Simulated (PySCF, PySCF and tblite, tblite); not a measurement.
# C4H5N: telling isomers apart by computed NMR, part 3 of 4

PySCF and tblite. Atoms count from 0.

## Step 16: The ensemble, isomer C: properties at PBE0/pcSseg-1 in chloroform

Job settings and geometry (Å):

```
{"job": {"study": "conf", "smiles": "C1=CCN=C1", "search": {"seed": 1536, "n_embed": 60, "ff_keep": 14, "window": 2.5, "nmax": 6, "temps": [250, 298.15, 350], "t_ref": 298.15, "order": 0.0005}, "level": {"nmr": {"xc": "PBE0", "basis": "pcSseg-1", "solvent": "chloroform"}, "sp": {"xc": "PBE0", "basis": "def2-TZVP", "solvent": "chloroform"}, "j": {"xc": "B3LYP", "basis": "pcJ-1"}}, "kind": "conf"}, "charge": 0, "multiplicity": 1}
C     -1.058262     0.449383    -0.182150
C      0.147064     0.994035     0.036631
C      1.120305    -0.128724     0.192372
N      0.352328    -1.333548     0.040566
C     -0.860748    -0.986708    -0.167304
H     -1.998590     0.942738    -0.340103
H      0.418828     2.030451     0.098482
H      1.607947    -0.132469     1.170528
H      1.913994    -0.108699    -0.558743
H     -1.633984    -1.721805    -0.312805
```

Standard output:

```text
conformer  sym    E(xTB)   E(DFT)   G(298.15 K)  weight  dipole/D
    1     Cs      0.000    0.000    0.000   1.0000    2.585

mean shielding (ppm) by class
class atoms           250 K   298.15 K      350 K
  0 C  0              52.12      52.12      52.12
  1 C  1             21.222     21.222     21.222
  2 C  2             112.77     112.77     112.77
  3 N  3           -105.927   -105.927   -105.927
  4 C  4             13.478     13.478     13.478
  5 H  5             24.685     24.685     24.685
  6 H  6             23.563     23.563     23.563
  7 H  7,8           26.847     26.847     26.847
  8 H  9             23.287     23.287     23.287
```

The search (ETKDG and KDG, MMFF94s, GFN2-xTB) embedded 60 structures, kept 1 distinct ones after the force field and 1 after xTB; 1 was carried on (window 2.5 kcal/mol at the search's own energies). Energies: PBE0/def2-TZVP in chloroform with D3(BJ).

Conformer by conformer (298 K):

```
no.  group  mirror pair  ΔE xTB  ΔE DFT    ΔG  weight (%)  μ (D)     A, B, C (GHz)
  1     Cs           no    0.00    0.00  0.00       100.0   2.58  9.16, 8.66, 4.58
```

Energies in kcal/mol. ΔG holds xTB vibrations and rotation, symmetry numbers and mirror pairs.

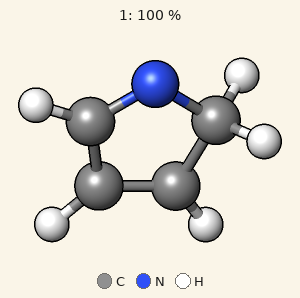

The one conformer.

Shifts against references run at the same level (¹³C TMS 187.6, ¹H TMS 31.70, ¹⁵N NH3 269.8 ppm of shielding), by class of atoms, at 298 K:

```
 atoms                                 environment  average
    C4                                  C=N carbon    174.1
    C1                                   alkene CH    166.4
    C0                                   alkene CH    135.5
    C2                 allylic sp3 CH2 bonded to N     74.8
    H9                    hydrogen on a C=N carbon     8.41
    H6                    hydrogen on an alkene CH     8.14
    H5                    hydrogen on an alkene CH     7.01
H7, H8  hydrogen on an allylic sp3 CH2 bonded to N     4.85
    N3                              imine nitrogen    375.8
```

Couplings (Hz, B3LYP/pcJ-1; one pair named for each class), from conformers that hold 100 % of the weight:

```
 pair  bonds  average
C4–H9      1    186.6
C1–H6      1    176.3
C0–H5      1    175.0
C2–H7      1    143.0
C0–C1      1     74.5
C0–C4      1     48.2
C1–C2      1     36.5
C2–N3      1      5.7
H7–H8      2    -28.5
C0–H9      2     16.8
N3–H9      2    -12.1
C2–H6      2      9.9
C4–H5      2      8.7
C0–H6      2      5.6
C1–H5      2      4.5
C0–N3      2      3.3
C2–H9      3     16.6
C4–H6      3     11.5
C2–H5      3     10.2
C4–H7      3      6.3
H5–H6      3      5.7
C1–H9      3      4.6
C0–H7      3      2.3
N3–H5      3     -1.1
H7–H9      4     -3.4
H5–H7      4     -1.9
```

Effective distances for nuclear Overhauser effects, ⟨r⁻⁶⟩^(−1/6) over all pairs of two classes (Å): H5···H6 2.69; H5···H9 2.69; H6···H7 2.69; H7···H9 3.90.

## Step 17: GFN2-xTB relaxation, isomer D, conformer 1

Job settings and geometry (Å):

```
{"job": {"xc": "GFN2-xTB", "basis": "xTB", "kind": "relax"}, "charge": 0, "multiplicity": 1}
C      0.617600    -0.808100     0.121900
C      1.289300     0.344800     0.086000
N      0.518700     1.444300    -0.067100
C     -0.697200     0.985400    -0.157400
C     -0.842200    -0.516900    -0.033700
H      1.033000    -1.788100     0.241800
H      2.369400     0.441900     0.188000
H     -1.577600     1.617500    -0.282100
H     -1.433100    -0.786200     0.833400
H     -1.269100    -0.930000    -0.953300
```

Standard output:

```text
step      E/eV     max force
  0    -380.48146    2.585
  1    -380.57828    1.040
  2    -380.59872    0.403
  3    -380.60843    0.270
  4    -380.61444    0.165
  5    -380.61610    0.139
  6    -380.61797    0.112
  7    -380.61896    0.112
  8    -380.61995    0.083
  9    -380.62043    0.053
 10    -380.62062    0.039
 11    -380.62062    0.039
 12    -380.62066    0.025
 13    -380.62069    0.012
 14    -380.62070    0.009
 15    -380.62071    0.010
 16    -380.62072    0.013
 17    -380.62073    0.007
 18    -380.62073    0.004
```

Gain 0.139 eV; displacement 0.03 Å root mean square.

## Step 18: Shieldings, isomer D, conformer 1: PBE0/pcSseg-1 in chloroform

Job settings and geometry (Å):

```
{"job": {"xc": "PBE0", "basis": "pcSseg-1", "solvent": "chloroform", "kind": "nmr", "pop": false}, "charge": 0, "multiplicity": 1}
C      0.627010    -0.829389     0.124407
C      1.310681     0.322553     0.095023
N      0.476725     1.430334    -0.074412
C     -0.721424     0.996055    -0.151991
C     -0.818204    -0.493883    -0.039171
H      1.010587    -1.823953     0.241931
H      2.369123     0.485048     0.181923
H     -1.559723     1.656646    -0.285303
H     -1.424728    -0.797664     0.815924
H     -1.261163    -0.941093    -0.930860
```

Standard output:

```text
coarse grid: 8512 points
cycle   1  E = -209.8163351897  dE =  8.315e-01  |g| = 3.180e-01  |ddm| = 2.869e+00
cycle   2  E = -209.8037759660  dE =  1.256e-02  |g| = 4.129e-01  |ddm| = 6.593e-01
cycle   3  E = -209.8425468689  dE = -3.877e-02  |g| = 7.415e-02  |ddm| = 3.477e-01
cycle   4  E = -209.8436016682  dE = -1.055e-03  |g| = 2.945e-02  |ddm| = 6.388e-02
cycle   5  E = -209.8437885276  dE = -1.869e-04  |g| = 6.717e-03  |ddm| = 2.464e-02
cycle   6  E = -209.8437962891  dE = -7.762e-06  |g| = 3.753e-03  |ddm| = 7.736e-03
cycle   7  E = -209.8437998038  dE = -3.515e-06  |g| = 2.735e-04  |ddm| = 3.060e-03
final grid: 82688 points
cycle   8  E = -209.8727322266  dE = -2.389e-05  |g| = 5.827e-03  |ddm| = 2.356e-02
cycle   9  E = -209.8727315718  dE =  6.548e-07  |g| = 6.242e-03  |ddm| = 1.053e-02
cycle  10  E = -209.8727410342  dE = -9.462e-06  |g| = 7.385e-04  |ddm| = 5.241e-03
cycle  11  E = -209.8727411378  dE = -1.036e-07  |g| = 3.069e-04  |ddm| = 6.555e-04
cycle  12  E = -209.8727411578  dE = -2.005e-08  |g| = 2.928e-05  |ddm| = 2.207e-04
cycle  13  E = -209.8727411579  dE = -1.104e-10  |g| = 1.763e-05  |ddm| = 3.206e-05
converged SCF energy = -209.8727411579

GIAO shielding tensors (ppm)
atom      isotropic    diamagn.    paramagn.     s11        s22        s33       span
  0 C       53.628     255.845    -202.217    -52.091     54.829    158.145    210.236
  1 C       34.048     252.201    -218.154    -66.826     56.664    112.306    179.132
  2 N     -106.838     329.965    -436.803   -422.051   -131.434    232.971    655.023
  3 C        7.411     253.938    -246.526    -98.601     -0.615    121.449    220.050
  4 C      136.971     251.983    -115.012    121.590    136.030    153.293     31.703
  5 H       24.936      31.438      -6.502     23.973     24.423     26.412      2.439
  6 H       24.009      30.673      -6.664     22.013     22.379     27.635      5.622
  7 H       23.293      30.078      -6.785     21.718     22.068     26.093      4.375
  8 H       28.271      29.013      -0.742     23.796     26.536     34.481     10.685
  9 H       28.268      29.008      -0.740     23.794     26.537     34.473     10.678
```

Run time: 5.5 s. Hardware: 1 thread of Arm Neoverse V1, shared host.

This run: HOMO -7.02 eV, LUMO -0.94 eV; dipole 3.20 D.

## Step 19: Single-point energy, isomer D, conformer 1: PBE0/def2-TZVP in chloroform

Changed since step 18:

```diff
@@ -1,2 +1,2 @@
-{"job": {"xc": "PBE0", "basis": "pcSseg-1", "solvent": "chloroform", "kind": "nmr", "pop": false}, "charge": 0, "multiplicity": 1}
+{"job": {"xc": "PBE0", "basis": "def2-TZVP", "solvent": "chloroform", "kind": "sp"}, "charge": 0, "multiplicity": 1}
 C      0.627010    -0.829389     0.124407
```

Standard output:

```text
coarse grid: 8512 points
cycle   1  E = -209.9559148570  dE =  8.211e-01  |g| = 3.416e-01  |ddm| = 2.451e+00
cycle   2  E = -209.9398517050  dE =  1.606e-02  |g| = 4.461e-01  |ddm| = 9.382e-01
cycle   3  E = -209.9854716374  dE = -4.562e-02  |g| = 7.985e-02  |ddm| = 5.790e-01
cycle   4  E = -209.9865814931  dE = -1.110e-03  |g| = 3.645e-02  |ddm| = 6.509e-02
cycle   5  E = -209.9868669320  dE = -2.854e-04  |g| = 7.548e-03  |ddm| = 2.636e-02
cycle   6  E = -209.9868769694  dE = -1.004e-05  |g| = 3.950e-03  |ddm| = 8.014e-03
cycle   7  E = -209.9868808293  dE = -3.860e-06  |g| = 3.559e-04  |ddm| = 3.445e-03
final grid: 82688 points
cycle   8  E = -209.9748158087  dE = -4.560e-05  |g| = 6.076e-03  |ddm| = 5.575e-02
cycle   9  E = -209.9748144265  dE =  1.382e-06  |g| = 6.518e-03  |ddm| = 1.435e-02
cycle  10  E = -209.9748247521  dE = -1.033e-05  |g| = 8.129e-04  |ddm| = 7.723e-03
cycle  11  E = -209.9748248521  dE = -1.000e-07  |g| = 4.631e-04  |ddm| = 8.177e-04
cycle  12  E = -209.9748248980  dE = -4.594e-08  |g| = 3.666e-05  |ddm| = 3.304e-04
cycle  13  E = -209.9748248983  dE = -2.311e-10  |g| = 1.546e-05  |ddm| = 4.844e-05
converged SCF energy = -209.9748248983
```

It took 5.9 s on 1 thread of Arm Neoverse V1, shared host.

In short: HOMO -6.96 eV, LUMO -0.93 eV; dipole 3.16 D.

## Step 20: Couplings, isomer D, conformer 1: B3LYP/pcJ-1

Changed since step 19:

```diff
@@ -1,2 +1,2 @@
-{"job": {"xc": "PBE0", "basis": "def2-TZVP", "solvent": "chloroform", "kind": "sp"}, "charge": 0, "multiplicity": 1}
+{"job": {"xc": "B3LYP", "basis": "pcJ-1", "kind": "j"}, "charge": 0, "multiplicity": 1}
 C      0.627010    -0.829389     0.124407
```

Standard output:

```text
coarse grid: 8512 points
cycle   1  E = -210.0720674338  dE =  7.715e-01  |g| = 3.883e-01  |ddm| = 2.739e+00
cycle   2  E = -210.0336848021  dE =  3.838e-02  |g| = 5.706e-01  |ddm| = 9.168e-01
cycle   3  E = -210.1082792678  dE = -7.459e-02  |g| = 1.186e-01  |ddm| = 5.648e-01
cycle   4  E = -210.1108413625  dE = -2.562e-03  |g| = 4.999e-02  |ddm| = 1.051e-01
cycle   5  E = -210.1113712053  dE = -5.298e-04  |g| = 1.264e-02  |ddm| = 4.430e-02
cycle   6  E = -210.1114016882  dE = -3.048e-05  |g| = 6.514e-03  |ddm| = 1.507e-02
cycle   7  E = -210.1114122729  dE = -1.058e-05  |g| = 3.601e-04  |ddm| = 5.237e-03
cycle   8  E = -210.1114122966  dE = -2.367e-08  |g| = 1.793e-04  |ddm| = 3.800e-04
final grid: 82688 points
cycle   9  E = -210.1525606217  dE = -8.219e-05  |g| = 4.604e-03  |ddm| = 1.807e-02
cycle  10  E = -210.1525591571  dE =  1.465e-06  |g| = 5.136e-03  |ddm| = 8.531e-03
cycle  11  E = -210.1525656615  dE = -6.504e-06  |g| = 7.012e-04  |ddm| = 4.785e-03
cycle  12  E = -210.1525656386  dE =  2.289e-08  |g| = 7.691e-04  |ddm| = 9.934e-04
cycle  13  E = -210.1525657685  dE = -1.298e-07  |g| = 4.333e-05  |ddm| = 5.491e-04
cycle  14  E = -210.1525657687  dE = -2.219e-10  |g| = 2.668e-05  |ddm| = 4.955e-05
converged SCF energy = -210.1525657687

Indirect spin-spin couplings (Hz)
  i      j    bonds     total        FC       PSO       DSO        SD
  0 C    1 C    1     71.630    80.908    -9.499     0.220         -
  0 C    2 N    2      2.501     1.717    -0.118     0.021     0.882
  0 C    3 C    2      5.780     6.056    -0.286     0.010         -
  0 C    4 C    1     43.226    45.034    -2.029     0.221         -
  0 C    5 H    1    179.819   178.882     0.123     0.814         -
  0 C    6 H    2     11.733    13.069    -0.776    -0.560         -
  0 C    7 H    3      1.812     1.908     0.489    -0.585         -
  0 C    8 H    2     -4.919    -4.856     0.111    -0.174         -
  0 C    9 H    2     -4.901    -4.838     0.111    -0.175         -
  1 C    2 N    1      3.695     2.160     2.511    -0.088    -0.888
  1 C    3 C    2     -0.790    -0.803     0.046    -0.033         -
  1 C    4 C    2      7.988     8.247    -0.251    -0.008         -
  1 C    5 H    2      7.221     8.804    -1.070    -0.513         -
  1 C    6 H    1    190.023   189.217    -0.091     0.897         -
  1 C    7 H    3     16.895    17.095     0.488    -0.688         -
  1 C    8 H    3      5.012     5.238     0.199    -0.425         -
  1 C    9 H    3      5.020     5.246     0.200    -0.425         -
  2 N    3 C    1     -3.660    -9.844     8.476    -0.071    -2.221
  2 N    4 C    2      2.483     1.584     0.831     0.021     0.047
  2 N    5 H    3     -2.122    -2.282    -0.129     0.262     0.027
  2 N    6 H    2    -11.320   -11.927     0.496     0.133    -0.022
  2 N    7 H    2    -12.225   -13.619     1.221     0.216    -0.043
  2 N    8 H    3     -0.801    -0.975    -0.046     0.200     0.020
  2 N    9 H    3     -0.802    -0.976    -0.047     0.200     0.020
  3 C    4 C    1     34.452    36.591    -2.376     0.237         -
  3 C    5 H    3      6.350     6.400     0.516    -0.567         -
  3 C    6 H    3     12.576    12.812     0.472    -0.708         -
  3 C    7 H    1    194.210   193.739    -0.440     0.910         -
  3 C    8 H    2     -2.239    -2.155     0.027    -0.111         -
  3 C    9 H    2     -2.219    -2.134     0.026    -0.111         -
  4 C    5 H    2      9.038     9.300     0.105    -0.367         -
  4 C    6 H    3      6.709     6.806     0.500    -0.597         -
  4 C    7 H    2     18.507    18.824     0.047    -0.363         -
  4 C    8 H    1    134.528   132.609     1.046     0.873         -
  4 C    9 H    1    134.612   132.695     1.045     0.872         -
  5 H    6 H    3      4.146     4.455     0.970    -1.279         -
  5 H    7 H    4      1.521     1.617     2.151    -2.246         -
  5 H    8 H    3      2.220     2.335     0.999    -1.114         -
  5 H    9 H    3      2.218     2.333     0.999    -1.114         -
  6 H    7 H    4     -0.344    -0.156     2.217    -2.405         -
  6 H    8 H    4     -2.510    -2.341     1.899    -2.068         -
  6 H    9 H    4     -2.502    -2.332     1.900    -2.069         -
  7 H    8 H    3     -0.585    -0.482     0.948    -1.051         -
  7 H    9 H    3     -0.582    -0.479     0.947    -1.050         -
  8 H    9 H    2    -26.500   -26.680     2.512    -2.332         -
```

Run time: 14 s. Hardware: 1 thread of Arm Neoverse V1, shared host.

Key values: HOMO -6.78 eV, LUMO -1.18 eV; dipole 2.51 D.

## Step 21: Boltzmann average, isomer D: properties at PBE0/pcSseg-1 in chloroform

Job settings and geometry (Å):

```
{"job": {"study": "conf", "smiles": "C1=CN=CC1", "search": {"seed": 1536, "n_embed": 60, "ff_keep": 14, "window": 2.5, "nmax": 6, "temps": [250, 298.15, 350], "t_ref": 298.15, "order": 0.0005}, "level": {"nmr": {"xc": "PBE0", "basis": "pcSseg-1", "solvent": "chloroform"}, "sp": {"xc": "PBE0", "basis": "def2-TZVP", "solvent": "chloroform"}, "j": {"xc": "B3LYP", "basis": "pcJ-1"}}, "kind": "conf"}, "charge": 0, "multiplicity": 1}
C      0.627010    -0.829389     0.124407
C      1.310681     0.322553     0.095023
N      0.476725     1.430334    -0.074412
C     -0.721424     0.996055    -0.151991
C     -0.818204    -0.493883    -0.039171
H      1.010587    -1.823953     0.241931
H      2.369123     0.485048     0.181923
H     -1.559723     1.656646    -0.285303
H     -1.424728    -0.797664     0.815924
H     -1.261163    -0.941093    -0.930860
```

Standard output:

```text
conformer  sym    E(xTB)   E(DFT)   G(298.15 K)  weight  dipole/D
    1     Cs      0.000    0.000    0.000   1.0000    3.155

mean shielding (ppm) by class
class atoms           250 K   298.15 K      350 K
  0 C  0             53.628     53.628     53.628
  1 C  1             34.048     34.048     34.048
  2 N  2           -106.838   -106.838   -106.838
  3 C  3              7.411      7.411      7.411
  4 C  4            136.971    136.971    136.971
  5 H  5             24.936     24.936     24.936
  6 H  6             24.009     24.009     24.009
  7 H  7             23.293     23.293     23.293
  8 H  8,9            28.27      28.27      28.27
```

The search (ETKDG and KDG, MMFF94s, GFN2-xTB) embedded 60 structures, kept 1 distinct ones after the force field and 1 after xTB; 1 was carried on (window 2.5 kcal/mol at the search's own energies). Energies: PBE0/def2-TZVP in chloroform with D3(BJ).

The conformers at 298 K:

```
no.  group  mirror pair  ΔE xTB  ΔE DFT    ΔG  weight (%)  μ (D)     A, B, C (GHz)
  1     Cs           no    0.00    0.00  0.00       100.0   3.15  9.04, 8.76, 4.57
```

Energies in kcal/mol. ΔG holds xTB vibrations and rotation, symmetry numbers and mirror pairs.

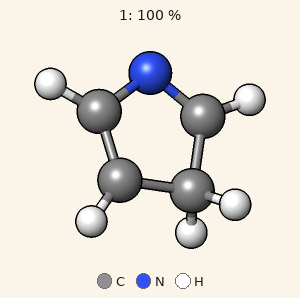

The one conformer.

Shifts against references run at the same level (¹³C TMS 187.6, ¹H TMS 31.70, ¹⁵N NH3 269.8 ppm of shielding), by class of atoms, at 298 K:

```
 atoms                     environment  average
    C3                      C=N carbon    180.2
    C1                       alkene CH    153.5
    C0                       alkene CH    134.0
    C4                 allylic sp3 CH2     50.6
    H7        hydrogen on a C=N carbon     8.41
    H6        hydrogen on an alkene CH     7.69
    H5        hydrogen on an alkene CH     6.76
H8, H9  hydrogen on an allylic sp3 CH2     3.43
    N2                  imine nitrogen    376.7
```

Couplings (Hz, B3LYP/pcJ-1; one pair named for each class), from conformers that hold 100 % of the weight:

```
 pair  bonds  average
C3–H7      1    194.2
C1–H6      1    190.0
C0–H5      1    179.8
C4–H8      1    134.6
C0–C1      1     71.6
C0–C4      1     43.2
C3–C4      1     34.5
C1–N2      1      3.7
H8–H9      2    -26.5
C4–H7      2     18.5
N2–H7      2    -12.2
C0–H6      2     11.7
N2–H6      2    -11.3
C4–H5      2      9.0
C1–H5      2      7.2
C0–H8      2     -4.9
C1–H7      3     16.9
C3–H6      3     12.6
C4–H6      3      6.7
C3–H5      3      6.3
C1–H8      3      5.0
H5–H6      3      4.2
H5–H8      3      2.2
N2–H5      3     -2.1
H6–H8      4     -2.5
H5–H7      4      1.5
```

Effective distances for nuclear Overhauser effects, ⟨r⁻⁶⟩^(−1/6) over all pairs of two classes (Å): H5···H6 2.68; H7···H8 2.69; H5···H8 2.70.

## Step 22: Shieldings, isomer A, conformer 1: BLYP/6-31G*

Job settings and geometry (Å):

```
{"job": {"xc": "BLYP", "basis": "6-31G*", "kind": "nmr", "pop": false}, "charge": 0, "multiplicity": 1}
C      0.323604    -1.143573     0.002879
C     -0.998605    -0.641454    -0.046422
C     -0.917045     0.726331    -0.033887
N      0.403678     1.063394     0.020989
C      1.168777    -0.065779     0.043853
H      0.612621    -2.182258     0.007403
H     -1.903074    -1.226898    -0.086503
H     -1.686125     1.481760    -0.058944
H      0.760215     2.004181     0.040737
H      2.244836    -0.011049     0.087368
```

Standard output:

```text
coarse grid: 8512 points
cycle   1  E = -210.0248150756  dE =  7.912e-01  |g| = 5.632e-01  |ddm| = 3.301e+00
cycle   2  E = -209.8646207546  dE =  1.602e-01  |g| = 9.369e-01  |ddm| = 2.017e+00
cycle   3  E = -210.1033984961  dE = -2.388e-01  |g| = 2.244e-01  |ddm| = 1.475e+00
cycle   4  E = -210.1163619902  dE = -1.296e-02  |g| = 4.423e-02  |ddm| = 2.588e-01
cycle   5  E = -210.1167887180  dE = -4.267e-04  |g| = 1.511e-02  |ddm| = 5.425e-02
cycle   6  E = -210.1168247403  dE = -3.602e-05  |g| = 7.939e-03  |ddm| = 1.588e-02
cycle   7  E = -210.1168388381  dE = -1.410e-05  |g| = 2.449e-04  |ddm| = 6.093e-03
cycle   8  E = -210.1168388571  dE = -1.905e-08  |g| = 2.872e-05  |ddm| = 3.957e-04
final grid: 82688 points
cycle   9  E = -210.0647947192  dE = -1.341e-05  |g| = 9.192e-03  |ddm| = 2.493e-02
cycle  10  E = -210.0647668476  dE =  2.787e-05  |g| = 1.429e-02  |ddm| = 2.397e-02
cycle  11  E = -210.0648150315  dE = -4.818e-05  |g| = 2.463e-03  |ddm| = 1.439e-02
cycle  12  E = -210.0648164667  dE = -1.435e-06  |g| = 4.660e-04  |ddm| = 2.692e-03
cycle  13  E = -210.0648165150  dE = -4.828e-08  |g| = 1.867e-04  |ddm| = 6.219e-04
cycle  14  E = -210.0648165241  dE = -9.160e-09  |g| = 9.518e-06  |ddm| = 1.791e-04
cycle  15  E = -210.0648165242  dE = -1.558e-11  |g| = 5.191e-06  |ddm| = 1.291e-05
converged SCF energy = -210.0648165242

GIAO shielding tensors (ppm)
atom      isotropic    diamagn.    paramagn.     s11        s22        s33       span
  0 C       88.857     255.824    -166.967     22.322     77.081    167.168    144.845
  1 C       88.858     255.831    -166.973     22.319     77.084    167.170    144.851
  2 C       84.998     257.350    -172.352     23.297     83.297    148.401    125.105
  3 N      116.089     325.512    -209.423     39.947    123.657    184.663    144.716
  4 C       85.000     257.352    -172.352     23.300     83.298    148.404    125.104
  5 H       26.469      29.898      -3.429     24.262     27.408     27.737      3.475
  6 H       26.469      29.900      -3.431     24.262     27.408     27.737      3.475
  7 H       26.169      30.326      -4.158     23.305     26.932     28.269      4.964
  8 H       25.543      30.488      -4.945     19.872     25.417     31.340     11.468
  9 H       26.169      30.324      -4.155     23.305     26.931     28.270      4.965
```

It took 6.6 s on 1 thread of Arm Neoverse V1, shared host.

In short: HOMO -4.44 eV, LUMO 0.86 eV; dipole 1.93 D.

(Part 3 of 4 ends here.)
